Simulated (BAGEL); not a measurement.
**A workflow on singlet CH4FOSi+**

Wanted: a single-point energy (singlet CH4FOSi+, HF/def2-SV(P)), then a single-point energy (doublet CH4FOSi, NEVPT2(3,3)/def2-SV(P)), then a single-point energy (doublet CH4FOSi, CASPT2(3,3)/def2-SV(P)) of CH4FOSi. 

The calculation is run with BAGEL 1.2.2.

3 further runs of the same task are left out: 3 set aside as unsound or not needed.

## Step 1: The molecule

CH4FOSi+ has 8 atoms, charge +1, and is taken as a singlet. As SMILES of the parent species, `[CH2][SiH](O)F`. The O3–H8 distance was set to 1.294 Å, away from the relaxed value. That shape belongs to the parent species and isn't relaxed for this state.

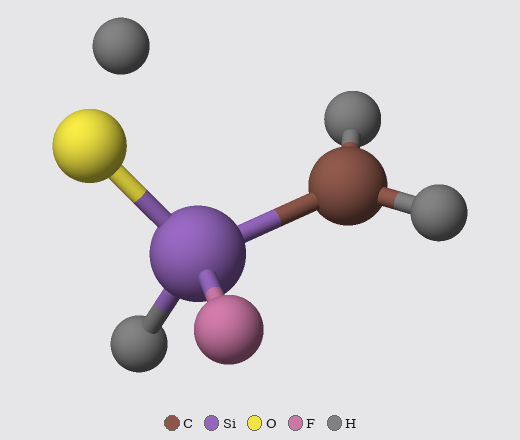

The structure, seen from a chosen angle (carbon brown, silicon purple, oxygen yellow, fluorine pink, hydrogen grey).

## Step 2: The energy at HF/def2-SV(P) (density fitting with svp-jkfit) (run 1)

Contents of calc.json:

```json
{ "bagel" : [

{
  "title" : "molecule",
  "basis" : "def2-sv_p_.json",
  "df_basis" : "svp-jkfit",
  "angstrom" : true,
  "geometry" : [
    { "atom" : "C", "xyz" : [      -1.207452,       0.307287,      -0.052660 ] },
    { "atom" : "Si", "xyz" : [       0.298748,      -0.468413,      -0.748560 ] },
    { "atom" : "O", "xyz" : [       1.285648,      -1.068113,       0.406340 ] },
    { "atom" : "F", "xyz" : [       1.044948,       0.661987,      -1.597660 ] },
    { "atom" : "H", "xyz" : [      -1.565852,       1.281387,      -0.370460 ] },
    { "atom" : "H", "xyz" : [      -1.837252,      -0.196513,       0.674440 ] },
    { "atom" : "H", "xyz" : [       0.032748,      -1.603413,      -1.654560 ] },
    { "atom" : "H", "xyz" : [       1.553900,      -0.323300,       1.429800 ] }
  ]
},

{
  "title" : "hf",
  "charge" : 1
},

{
  "title" : "print",
  "file" : "orbitals.molden",
  "orbitals" : true
}

]}
```

The basis set def2-SV(P) is read from a file made from the Basis Set Exchange's data (not shown).

Run with:

```bash
BAGEL_NUM_THREADS=1 BAGEL calc.json > calc.out
```

The program printed:

```text
* using 1 threads per process

  ===============================================================
  ===============================================================

  *** Geometry ***

  { "atom" : "C", "xyz" : [     -2.281754,      0.580688,     -0.099513 ] },
  { "atom" : "Si", "xyz" : [      0.564552,     -0.885172,     -1.414573 ] },
  { "atom" : "O", "xyz" : [      2.429523,     -2.018441,      0.767871 ] },
  { "atom" : "F", "xyz" : [      1.974666,      1.250974,     -3.019140 ] },
  { "atom" : "H", "xyz" : [     -2.959031,      2.421470,     -0.700068 ] },
  { "atom" : "H", "xyz" : [     -3.471903,     -0.371356,      1.274507 ] },
  { "atom" : "H", "xyz" : [      0.061885,     -3.030011,     -3.126665 ] },
  { "atom" : "H", "xyz" : [      2.936445,     -0.610948,      2.701930 ] },

  Number of auxiliary basis functions:      429

  Since a DF basis is specified, we compute 2- and 3-index integrals:
    o Being stored without compression. Storage requirement is 0.016 GB

  Number of basis functions:       68
  Number of electrons      :       41

    * METHOD: MOLECULE                             0.16

  *** RHF ***

  === Nuclear Repulsion ===
   172.1708892231

      * DIIS with orbital gradients will be used.

  === RHF iteration (def2-sv_p_.json) ===
      0       -502.52845126          0.02731424           0.04
      1       -502.68017962          0.02009920           0.04
      2       -502.81250840          0.00230818           0.04
      3       -502.81504268          0.00105078           0.04
      4       -502.81554177          0.00027825           0.04
      5       -502.81561369          0.00009884           0.04
      6       -502.81562635          0.00004245           0.04
      7       -502.81562888          0.00002228           0.04
      8       -502.81562976          0.00000865           0.03
      9       -502.81562987          0.00000324           0.04
     10       -502.81562987          0.00000124           0.04
     11       -502.81562988          0.00000044           0.04
     12       -502.81562988          0.00000019           0.04
     13       -502.81562988          0.00000009           0.04
     14       -502.81562988          0.00000005           0.04
     15       -502.81562988          0.00000003           0.04
     16       -502.81562988          0.00000001           0.04
     17       -502.81562988          0.00000001           0.04
    * SCF iteration converged.

    * Permanent dipole moment:
           (    2.805043,    -0.916763,    -1.641356) a.u.

    * METHOD: HF                                   0.77

    * METHOD: PRINT                                0.01

  ===============================================================
```

It took 1.1 s on 1 thread of Arm Neoverse V1, shared host; peak memory 0.14 GiB.

## Step 3: Doublet neutral CH4FOSi: a single-point energy at NEVPT2(3,3)/def2-SV(P) (density fitting with svp-jkfit) (run 2)

Contents of job.json:

```json
{ "bagel": [

{
  "title": "molecule",
  "basis": "def2-sv_p_.json",
  "df_basis": "svp-jkfit",
  "angstrom": "true",
  "geometry": [
    { "atom": "C", "xyz": [   -1.207452,    0.307287,   -0.052660 ] },
    { "atom": "Si", "xyz": [    0.298748,   -0.468413,   -0.748560 ] },
    { "atom": "O", "xyz": [    1.285648,   -1.068113,    0.406340 ] },
    { "atom": "F", "xyz": [    1.044948,    0.661987,   -1.597660 ] },
    { "atom": "H", "xyz": [   -1.565852,    1.281387,   -0.370460 ] },
    { "atom": "H", "xyz": [   -1.837252,   -0.196513,    0.674440 ] },
    { "atom": "H", "xyz": [    0.032748,   -1.603413,   -1.654560 ] },
    { "atom": "H", "xyz": [    1.553900,   -0.323300,    1.429800 ] }
  ]
},
{
  "title": "hf",
  "charge": 1
},
{
  "title": "casscf",
  "nstate": 1,
  "nact": 3,
  "nclosed": 19,
  "charge": 0,
  "nspin": 1,
  "active": [10, 21, 22],
  "maxiter": 200,
  "natocc": "true"
},
{
  "title": "nevpt2",
  "nstate": 1,
  "nact": 3,
  "nclosed": 19,
  "charge": 0,
  "nspin": 1,
  "active": [10, 21, 22],
  "maxiter": 200,
  "natocc": "true",
  "ncore": 8
},
{
  "title": "print",
  "file": "orbitals.molden",
  "orbitals": "true"
}

]}
```

The basis set def2-SV(P) is read from a file made from the Basis Set Exchange's data (not shown).

Run with:

```bash
BAGEL_NUM_THREADS=1 BAGEL job.json > job.out
```

The program printed:

```text
* using 1 threads per process

  ===============================================================
  ===============================================================

  *** Geometry ***

  { "atom" : "C", "xyz" : [     -2.281754,      0.580688,     -0.099513 ] },
  { "atom" : "Si", "xyz" : [      0.564552,     -0.885172,     -1.414573 ] },
  { "atom" : "O", "xyz" : [      2.429523,     -2.018441,      0.767871 ] },
[... 4 lines of this table left out ...]
  { "atom" : "H", "xyz" : [      2.936445,     -0.610948,      2.701930 ] },

  Number of auxiliary basis functions:      429

  Since a DF basis is specified, we compute 2- and 3-index integrals:
    o Being stored without compression. Storage requirement is 0.016 GB

  Number of basis functions:       68
  Number of electrons      :       41

    * METHOD: MOLECULE                             0.16

  *** RHF ***

  === Nuclear Repulsion ===
   172.1708892231

      * DIIS with orbital gradients will be used.

  === RHF iteration (def2-sv_p_.json) ===
      0       -502.52845126          0.02731424           0.04
      1       -502.68017962          0.02009920           0.04
      2       -502.81250840          0.00230818           0.03
[... 14 lines of this table left out ...]
     17       -502.81562988          0.00000001           0.04
    * SCF iteration converged.

    * Permanent dipole moment:
           (    2.805043,    -0.916763,    -1.641356) a.u.

    * METHOD: HF                                   0.77

  ---------------------------
      CASSCF calculation
  ---------------------------

    ==== Active orbitals : =====
         Orbital 10
         Orbital 21
         Orbital 22
    ============================

    * nstate   :      1
    * nclosed  :     19
    * nact     :      3
    * nvirt    :     46
  === CASSCF iteration (def2-sv_p_.json) ===

    * Using the second-order algorithm

      0  0      -503.10862509     2.15e-02      0.02

      1  0      -503.15996686     9.61e-04      0.23
[... 29 lines of this table left out ...]
     16  0      -503.19528736     7.27e-09      0.18

    * Second-order optimization converged. *

     guess   0:   closed 1..                  open .1.

  === FCI iteration ===

      0  0      -503.15787611     6.82e-02      0.00
      1  0      -503.19461732     7.44e-03      0.00
      2  0      -503.19528622     3.50e-04      0.00
[... 4 lines of this table left out ...]
      7  0 *    -503.19528736     9.41e-16      0.00

     * ci vector, state   0, <S^2> = 0.7500
       2a.    -0.9835895428
       .a2    -0.1801241698

    * METHOD: CASSCF                               3.73

    * freezing 8 orbitals

  === DF-NEVPT2 calculation ===

    * 3-index integral transformation done
    * assembly done

      NEVPT2 correlation energy:   -0.5340048527      0.11

          (+0)     -0.4139926998
          (+0)'    -0.0400287065
          (+1)     -0.0131968265
          (+1)'    -0.0001751001
          (+2)     -0.0006188138
          (-1)     -0.0622724441
          (-1)'    -0.0001604762
          (-2)     -0.0035597857

      NEVPT2 total energy:       -503.7292922113

    * METHOD: NEVPT2                               0.19

    * METHOD: PRINT                                0.01

  ===============================================================
```

Wall time 5.1 s (1 thread of Arm Neoverse V1, shared host); peak memory 0.14 GiB.

## Step 4: Doublet neutral CH4FOSi: the energy at CASPT2(3,3)/def2-SV(P) (density fitting with svp-jkfit) (run 3)

Contents of job.json:

```json
{ "bagel" : [

{
  "title" : "molecule",
  "basis" : "def2-sv_p_.json",
  "df_basis" : "svp-jkfit",
  "angstrom" : true,
  "geometry" : [
    { "atom" : "C", "xyz" : [   -1.207452,    0.307287,   -0.052660 ] },
    { "atom" : "Si", "xyz" : [    0.298748,   -0.468413,   -0.748560 ] },
    { "atom" : "O", "xyz" : [    1.285648,   -1.068113,    0.406340 ] },
    { "atom" : "F", "xyz" : [    1.044948,    0.661987,   -1.597660 ] },
    { "atom" : "H", "xyz" : [   -1.565852,    1.281387,   -0.370460 ] },
    { "atom" : "H", "xyz" : [   -1.837252,   -0.196513,    0.674440 ] },
    { "atom" : "H", "xyz" : [    0.032748,   -1.603413,   -1.654560 ] },
    { "atom" : "H", "xyz" : [    1.553900,   -0.323300,    1.429800 ] }
  ]
},
{
  "title" : "hf",
  "charge" : 1
},
{
  "title" : "casscf",
  "nstate" : 1,
  "nact" : 3,
  "nclosed" : 19,
  "nspin" : 1,
  "active" : [10, 21, 22],
  "maxiter" : 200,
  "natocc" : true
},
{
  "title" : "print",
  "file" : "orbitals.molden",
  "orbitals" : true
},
{
  "title" : "smith",
  "method" : "caspt2",
  "ms" : true,
  "xms" : true,
  "sssr" : true,
  "shift" : 0.2,
  "shift_imag" : true,
  "ncore" : 8
}

]}
```

The basis set def2-SV(P) is read from a file made from the Basis Set Exchange's data (not shown).

Run with:

```bash
BAGEL_NUM_THREADS=1 BAGEL job.json > job.out
```

The program printed:

```text
* using 1 threads per process

  ===============================================================
  ===============================================================

  *** Geometry ***

  { "atom" : "C", "xyz" : [     -2.281754,      0.580688,     -0.099513 ] },
  { "atom" : "Si", "xyz" : [      0.564552,     -0.885172,     -1.414573 ] },
  { "atom" : "O", "xyz" : [      2.429523,     -2.018441,      0.767871 ] },
[... 4 lines of this table left out ...]
  { "atom" : "H", "xyz" : [      2.936445,     -0.610948,      2.701930 ] },

  Number of auxiliary basis functions:      429

  Since a DF basis is specified, we compute 2- and 3-index integrals:
    o Being stored without compression. Storage requirement is 0.016 GB

  Number of basis functions:       68
  Number of electrons      :       41

    * METHOD: MOLECULE                             0.15

  *** RHF ***

  === Nuclear Repulsion ===
   172.1708892231

      * DIIS with orbital gradients will be used.

[... 6 lines left out ...]
    * SCF iteration converged.
[... 1 line left out ...]
    * Permanent dipole moment:
[... 28 lines left out ...]
    * Second-order optimization converged. *
[... 11 lines left out ...]
     * ci vector, state   0, <S^2> = 0.7500
[... 16 lines left out ...]
    * Zeroth order energy : state  0       -1.3158764881
[... 3 lines left out ...]
      -------------------------------------------  CASPT2 iteration  ---------------------------------------------------
       #      aibj      arbs      arbi      airj      risj      airs      arst      rist         Etot      error   time
      ------------------------------------------------------------------------------------------------------------------

       0  -0.41312  -0.00420  -0.06492  -0.01387  -0.00079  -0.03656  -0.00018  -0.00019   -0.5338228  0.0019296   0.06
       1  -0.41328  -0.00423  -0.06513  -0.01396  -0.00084  -0.03708  -0.00018  -0.00020   -0.5349120  0.0002883   0.05
       2  -0.41330  -0.00424  -0.06510  -0.01396  -0.00084  -0.03712  -0.00018  -0.00020   -0.5349420  0.0000610   0.05
       3  -0.41330  -0.00424  -0.06510  -0.01396  -0.00085  -0.03712  -0.00018  -0.00020   -0.5349431  0.0000131   0.06
       4  -0.41330  -0.00424  -0.06510  -0.01396  -0.00085  -0.03712  -0.00018  -0.00020   -0.5349432  0.0000028   0.06
       5  -0.41330  -0.00424  -0.06510  -0.01396  -0.00085  -0.03712  -0.00018  -0.00020   -0.5349432  0.0000006   0.06

      ------------------------------------------------------------------------------------------------------------------

    * CASPT2 energy : state  0     -503.7323385843
        w/o shift correction       -503.7302305331
        reference weight              0.8687508248

    * METHOD: SMITH                                0.49

  ===============================================================
```

Run time: 5.4 s. Hardware: 1 thread of Arm Neoverse V1, shared host; peak memory 0.14 GiB.

## Step 5: Outcome

```
                                    quantity          value
          run 1, HF/def2-SV(P): total energy  -502.81563 Eh
           run 1, HF/def2-SV(P): HOMO energy      -19.08 eV
           run 1, HF/def2-SV(P): LUMO energy       -7.96 eV
         run 1, HF/def2-SV(P): HOMO–LUMO gap       11.12 eV
doublet neutral CH4FOSi, run 2: total energy  -503.72929 Eh
doublet neutral CH4FOSi, run 3: total energy  -503.73234 Eh
```
